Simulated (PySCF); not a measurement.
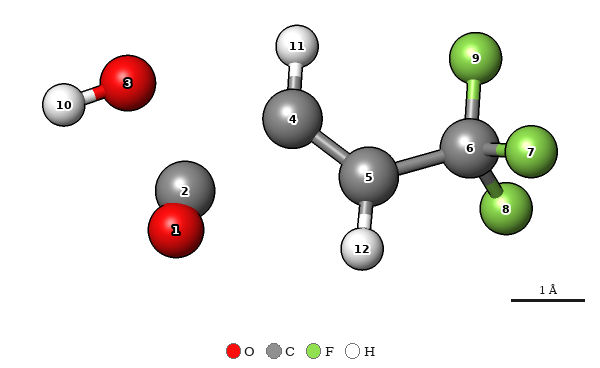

*The structure as given in the input (ball-and-stick view, seen at a tilt; atoms are numbered from 1 in the order of the input). Sticks are drawn by distance; a stretched bond gets none, so the picture shows separate pieces.*

# C4H3F3O2: NMR shielding calculation

The run: NMR shielding calculation of C4H3F3O2. Method and program: GIAO B97-D/MINI NMR shielding, non-relativistic, gas phase (PySCF 2.14.0).

Some settings of this run were made unusual or wrong on purpose. The geometry was changed on purpose from one at this level: GFN2-xTB, altered. Figures and captions count atoms from 1; the log counts them from 0 in places.

The program's output
```
final grid: 118176 points
cycle   1  E = -595.4139539962  dE =  5.186e+00  |g| = 9.776e-01  |ddm| = 6.107e+00
cycle   2  E = -591.1712452737  dE =  4.243e+00  |g| = 2.506e+00  |ddm| = 6.547e+00
cycle   3  E = -595.3611490488  dE = -4.190e+00  |g| = 8.365e-01  |ddm| = 6.093e+00
cycle   4  E = -595.7771727912  dE = -4.160e-01  |g| = 1.775e-01  |ddm| = 2.276e+00
cycle   5  E = -595.7710788002  dE =  6.094e-03  |g| = 2.492e-01  |ddm| = 5.889e-01
cycle   6  E = -595.7928546807  dE = -2.178e-02  |g| = 3.974e-02  |ddm| = 4.357e-01
cycle   7  E = -595.7924945996  dE =  3.601e-04  |g| = 4.445e-02  |ddm| = 1.534e-01
cycle   8  E = -595.7930152492  dE = -5.206e-04  |g| = 2.849e-02  |ddm| = 5.648e-02
cycle   9  E = -595.7933114272  dE = -2.962e-04  |g| = 1.308e-02  |ddm| = 4.067e-02
cycle  10  E = -595.7933833461  dE = -7.192e-05  |g| = 4.200e-03  |ddm| = 4.537e-02
cycle  11  E = -595.7933913374  dE = -7.991e-06  |g| = 5.570e-04  |ddm| = 9.849e-03
cycle  12  E = -595.7933914790  dE = -1.416e-07  |g| = 8.025e-05  |ddm| = 1.640e-03
cycle  13  E = -595.7933914817  dE = -2.755e-09  |g| = 1.839e-05  |ddm| = 2.415e-04
cycle  14  E = -595.7933914819  dE = -1.155e-10  |g| = 6.135e-06  |ddm| = 5.292e-05
converged SCF energy = -595.7933914819

GIAO shielding tensors (ppm)
atom      isotropic    diamagn.    paramagn.     s11        s22        s33       span
  0 O      112.600     414.982    -302.382    -21.852    103.248    256.404    278.257
  1 C      153.531     250.046     -96.516     81.093    129.804    249.695    168.602
  2 O     -211.131     388.212    -599.343   -623.754   -322.039    312.401    936.155
  3 C       50.368     244.272    -193.904    -50.273     59.123    142.254    192.526
  4 C      126.926     242.062    -115.135     55.976    146.556    178.248    122.272
  5 C      130.396     240.671    -110.275    104.950    141.743    144.496     39.545
  6 F      311.426     456.443    -145.018    239.903    337.864    356.510    116.607
  7 F      311.394     456.271    -144.877    239.745    337.932    356.504    116.759
  8 F      338.493     456.219    -117.726    272.993    351.313    391.173    118.180
  9 H       18.866      30.887     -12.022      7.223     16.261     33.113     25.891
 10 H       20.162      23.304      -3.142     15.426     19.855     25.204      9.778
 11 H       24.847      23.911       0.936     22.050     24.563     27.929      5.878
```

The run was set up as follows.

Input file
```
{"job": {"kind": "nmr", "xc": "B97-D", "basis": "MINI", "pop": true, "scf": {"max_cycle": 84}}, "charge": 0, "multiplicity": 1}
O     -2.105659    -0.970692    -0.638203
C     -1.948778    -0.531876    -0.259438
O     -2.668625     0.673736     0.767433
C     -0.394150     0.282555     0.459646
C      0.628313    -0.366000    -0.079928
C      2.060983    -0.042430     0.216615
F      2.709187    -1.097416     0.735586
F      2.730169     0.303979    -0.894560
F      2.208102     0.965530     1.084763
H     -3.579648     0.424744     0.542955
H     -0.275708     1.098323     1.157078
H      0.480130    -1.179956    -0.776090
```

The first line tells a small driver script what to run in PySCF; the rest is the geometry in Å.

Command:
```bash
OMP_NUM_THREADS=1 python <driver script> task.json out
```

What the run reported

- outcome: converged
- total energy: −595.793391 hartree
- HOMO: −6.67 eV
- LUMO: −3.63 eV
- dipole moment: 3.31 D
- isotropic shielding, O: −211.1 to 112.6 ppm
- isotropic shielding, C: 50.4 to 153.5 ppm
- isotropic shielding, F: 311.4 to 338.5 ppm
- isotropic shielding, H: 18.9 to 24.8 ppm
- hardware: 1 CPU thread, shared host
- wall time: 6.1 s
- peak memory: 0.33 GiB

What went wrong

Some settings of this run were drawn to be unusual or wrong. It converged; results that depend on the unusual settings are not reference values.

Hardware used: one thread of Intel Xeon 6975P-C. The machine was shared with other jobs.
